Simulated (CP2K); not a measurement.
# [OF2]+ (SMILES F[O+]F) at USCS-MP2/cc-pVDZ (lebedev grid 194, ngrids 5, radial grid 75)

What is the vertical doublet–quartet gap of [OF2]+ at USCS-MP2/cc-pVDZ (lebedev grid 194, ngrids 5, radial grid 75)? 

The calculation is run with CP2K 2026.2.

1 further run of the same task is left out (it didn't finish).

## Step 1: The system as given

[OF2]+: 3 atoms, total charge +1, spin state doublet. SMILES: `F[O+]F`. The coordinates come from a GFN2-xTB relaxation.

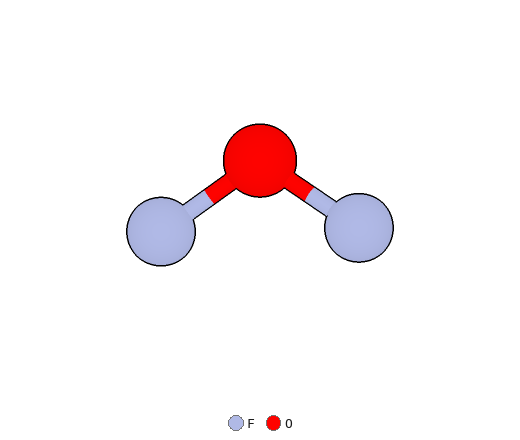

Viewed from a chosen angle; fluorine light blue, oxygen red.

## Step 2: The energy at USCS-MP2/cc-pVDZ (lebedev grid 194, ngrids 5, radial grid 75)

molecule.xyz reads:

```xyz
3

F      0.928320    -0.299370     0.478940
O      0.000600     0.484920     0.053430
F     -0.928920    -0.185540    -0.532380
```

qs.inp reads:

```
&global
  project qs
  run_type ENERGY
  print_level MEDIUM
&end global

&force_eval
  method QS
  &dft
    basis_set_file_name ./cc_pvdz.basis
    potential_file_name POTENTIAL
    charge 1
    multiplicity 2
    lsd T
    &qs
      method GAPW
      eps_default 1.0E-10
    &end qs
    &mgrid
      cutoff 320
      rel_cutoff 40
      ngrids 5
    &end mgrid
    # isolated system
    &poisson
      periodic NONE
      poisson_solver WAVELET
    &end poisson
    &scf
      scf_guess ATOMIC
      eps_scf 5.0E-07
      max_scf 40
      &ot ON
        minimizer DIIS
        preconditioner FULL_ALL
      &end ot
      &outer_scf
        eps_scf 5.0E-07
        max_scf 5
      &end outer_scf
    &end scf
    &xc
      &xc_functional NONE
      &end xc_functional
      &hf
        fraction 1
        &screening
          eps_schwarz 1.0E-09
          screen_on_initial_p F
        &end screening
        &interaction_potential
          potential_type COULOMB
        &end interaction_potential
        &memory
          max_memory 1050
        &end memory
      &end hf
      # correlation from orbitals
      &wf_correlation
        &mp2
          method DIRECT_CANONICAL
        &end mp2
        scale_s 1.2
        scale_t 0.333333
        memory 900
      &end wf_correlation
    &end xc
    &print
      &moments
        periodic F
        reference COM
        max_moment 1
      &end moments
      &mo_cubes
        nlumo 5
        nhomo -1
        write_cube F
      &end mo_cubes
      &hirshfeld OFF
      &end hirshfeld
    &end print
  &end dft
  # atoms, cell and kinds
  &subsys
    # vacuum box
    &cell
      abc [angstrom] 8.9 8.9 8.9
      periodic NONE
    &end cell
    &topology
      coord_file_name molecule.xyz
      coord_file_format XYZ
      &center_coordinates
      &end center_coordinates
    &end topology
    &kind F
      basis_set cc-pVDZ
      potential ALL
      lebedev_grid 194
      radial_grid 75
    &end kind
    &kind O
      basis_set cc-pVDZ
      potential ALL
      lebedev_grid 194
      radial_grid 75
    &end kind
  &end subsys
&end force_eval
```

The run is started by

```sh
$ OMP_NUM_THREADS=1 cp2k.psmp -i qs.inp -o qs.out
```

Standard output:

```text
CP2K| version string:                                       CP2K version 2026.2
[...]
 GLOBAL| Method name                                                        CP2K
[...]
 GLOBAL| Run type                                                         ENERGY
[...]
 DFT| Spin unrestricted (spin-polarized) Kohn-Sham calculation               UKS
 DFT| Multiplicity                                                             2
[...]
 DFT| Charge                                                                   1
[...]
 QS| Method:                                                                GAPW
[...]
 QS| Density cutoff [a.u.]:                                                160.0
[...]
 QS| Relative density cutoff [a.u.]:                                        20.0
[...]
                             - Atoms:                                          3
[...]
                             - Spherical basis functions:                     42
[...]
 Number of electrons:                                                         13
[...]
     1 OT DIIS     0.15E+00    1.6     0.64389092      -233.8868041644 -2.34E+02
[...]
     7 OT DIIS     0.15E+00    0.4     0.00000039      -273.0047636594 -8.49E-08
  *** SCF run converged in     7 steps ***
[...]
  Overlap energy of the core charge distribution:               0.00000000001048
  Self energy of the core charge distribution:               -282.03689959746492
  Core Hamiltonian energy:                                    -16.89376386913072
  Hartree energy:                                              38.83524167389116
  Exchange-correlation energy:                                  0.00000000000000
  Hartree-Fock Exchange energy:                               -27.78455704295200
[...]
                     Mulliken Population Analysis
 #  Atom  Element  Kind  Atomic population (alpha,beta) Net charge  Spin moment
       1     F        1         4.402919     4.431962     0.165119    -0.029043
       2     O        2         4.194108     3.136137     0.669755     1.057971
       3     F        1         4.402973     4.431901     0.165126    -0.028928
 # Total charge and spin       13.000000    12.000000     1.000000     1.000000
[...]
  Dipole moment [Debye]
    X=  0.9569819E-03 Y=  0.8148209E+00 Z=  0.8975498E-01  Total=      0.8197499
[...]
 HOMO - LUMO gap [eV] :   18.546422
[...]
 ENERGY| Total FORCE_EVAL ( QS ) energy [hartree]           -273.540853265639328
[...]
```

Run time: 44 s. Hardware: 1 thread of Arm Neoverse V1, shared host; peak memory 0.44 GiB.

## Step 3: The quartet

molecule.xyz is that of step 2.

qs.inp reads:

```
&GLOBAL
  PROJECT_NAME qs
  RUN_TYPE ENERGY
  PRINT_LEVEL MEDIUM
&END GLOBAL

&FORCE_EVAL
  METHOD QUICKSTEP
  &DFT
    BASIS_SET_FILE_NAME ./cc_pvdz.basis
    POTENTIAL_FILE_NAME POTENTIAL
    CHARGE 1
    MULTIPLICITY 4
    SPIN_POLARIZED T
    ! Quickstep
    &QS
      METHOD GAPW
      EPS_DEFAULT 1.0E-10
    &END QS
    &MGRID
      CUTOFF 320
      REL_CUTOFF 40
      NGRIDS 5
    &END MGRID
    &POISSON
      PERIODIC NONE
      POISSON_SOLVER WAVELET
    &END POISSON
    &SCF
      SCF_GUESS ATOMIC
      EPS_SCF 5.0E-07
      MAX_SCF 40
      &OT
        MINIMIZER CG
        PRECONDITIONER FULL_SINGLE_INVERSE
        LINESEARCH 3PNT
      &END OT
      &OUTER_SCF
        EPS_SCF 5.0E-07
        MAX_SCF 10
      &END OUTER_SCF
    &END SCF
    ! exchange and correlation
    &XC
      &XC_FUNCTIONAL NONE
      &END XC_FUNCTIONAL
      &HF
        FRACTION 1
        &SCREENING
          EPS_SCHWARZ 1.0E-09
        &END SCREENING
        &MEMORY
          MAX_MEMORY 1050
        &END MEMORY
      &END HF
      ! correlation from orbitals
      &WF_CORRELATION
        &MP2
          METHOD DIRECT_CANONICAL
        &END MP2
        SCALE_S 1.2
        SCALE_T 0.333333
        MEMORY 900
      &END WF_CORRELATION
    &END XC
    ! extra output
    &PRINT
      &MOMENTS
        PERIODIC F
        REFERENCE COM
        MAX_MOMENT 1
      &END MOMENTS
      &MO_CUBES
        NLUMO 5
        NHOMO -1
        WRITE_CUBE F
      &END MO_CUBES
      &HIRSHFELD OFF
      &END HIRSHFELD
    &END PRINT
  &END DFT
  &SUBSYS
    ! vacuum box
    &CELL
      ABC 8.9 8.9 8.9
      PERIODIC NONE
    &END CELL
    &TOPOLOGY
      COORD_FILE_NAME molecule.xyz
      COORD_FILE_FORMAT XYZ
      &CENTER_COORDINATES
      &END CENTER_COORDINATES
    &END TOPOLOGY
    &KIND F
      BASIS_SET cc-pVDZ
      POTENTIAL ALL
      LEBEDEV_GRID 194
      RADIAL_GRID 75
    &END KIND
    &KIND O
      BASIS_SET cc-pVDZ
      POTENTIAL ALL
      LEBEDEV_GRID 194
      RADIAL_GRID 75
    &END KIND
  &END SUBSYS
&END FORCE_EVAL
```

The run is started by

```sh
$ OMP_NUM_THREADS=1 cp2k.psmp -i qs.inp -o qs.out
```

Standard output:

```text
CP2K| version string:                                       CP2K version 2026.2
[...]
 GLOBAL| Method name                                                        CP2K
[...]
 GLOBAL| Run type                                                         ENERGY
[...]
 DFT| Spin unrestricted (spin-polarized) Kohn-Sham calculation               UKS
 DFT| Multiplicity                                                             4
[...]
 DFT| Charge                                                                   1
[...]
 QS| Method:                                                                GAPW
[...]
 QS| Density cutoff [a.u.]:                                                160.0
[...]
 QS| Relative density cutoff [a.u.]:                                        20.0
[...]
                             - Atoms:                                          3
[...]
                             - Spherical basis functions:                     42
[...]
 Number of electrons:                                                         14
[...]
     1 OT CG       0.64E-01    1.6     0.53144094      -234.9813414885 -2.35E+02
[...]
     4 OT CG       0.29E-01    0.4     0.00000047      -272.7707578601 -6.48E-12
  *** SCF run converged in     4 steps ***
[...]
  Overlap energy of the core charge distribution:               0.00000000001048
  Self energy of the core charge distribution:               -282.03689959746492
  Core Hamiltonian energy:                                    -16.00029037696368
  Hartree energy:                                              38.39688592224007
  Exchange-correlation energy:                                  0.00000000000000
  Hartree-Fock Exchange energy:                               -27.96415373502014
[...]
                     Mulliken Population Analysis
 #  Atom  Element  Kind  Atomic population (alpha,beta) Net charge  Spin moment
       1     F        1         4.872138     3.770617     0.357246     1.101521
       2     O        2         4.256058     3.458345     0.285596     0.797713
       3     F        1         4.871804     3.771038     0.357158     1.100766
 # Total charge and spin       14.000000    11.000000     1.000000     3.000000
[...]
  Dipole moment [Debye]
    X= -0.1868253E-03 Y= -0.2722994E+00 Z= -0.2992224E-01  Total=      0.2739386
[...]
 HOMO - LUMO gap [eV] :   15.064148
[...]
 ENERGY| Total FORCE_EVAL ( QS ) energy [hartree]           -273.240687095825990
[...]
```

Run time: 5.2 min. Hardware: 1 thread of Arm Neoverse V1, shared host; peak memory 0.43 GiB.

## Step 4: What came out

Level: USCS-MP2/cc-pVDZ (lebedev grid 194, ngrids 5, radial grid 75).

| quantity | value |
| --- | --- |
| doublet: total energy | -273.54085 Eh |
| doublet: HOMO energy (Hartree–Fock orbitals) (highest over α and β) | -28.37 eV |
| doublet: LUMO energy (Hartree–Fock orbitals) (lowest over α and β) | -9.88 eV |
| doublet: correlation energy | -536.1 mEh |
| doublet: ⟨S²⟩ of the reference determinant | 0.785 |
| quartet: total energy | -273.24069 Eh |
| quartet: HOMO energy (Hartree–Fock orbitals) (highest over α and β) | -21.47 eV |
| quartet: LUMO energy (Hartree–Fock orbitals) (lowest over α and β) | -11.17 eV |
| quartet: correlation energy | -469.9 mEh |
| quartet: ⟨S²⟩ of the reference determinant | 3.795 |
| vertical energy of the quartet above the doublet | 8.168 eV |

At this shape the quartet lies 8.17 eV (188 kcal/mol) above the doublet.
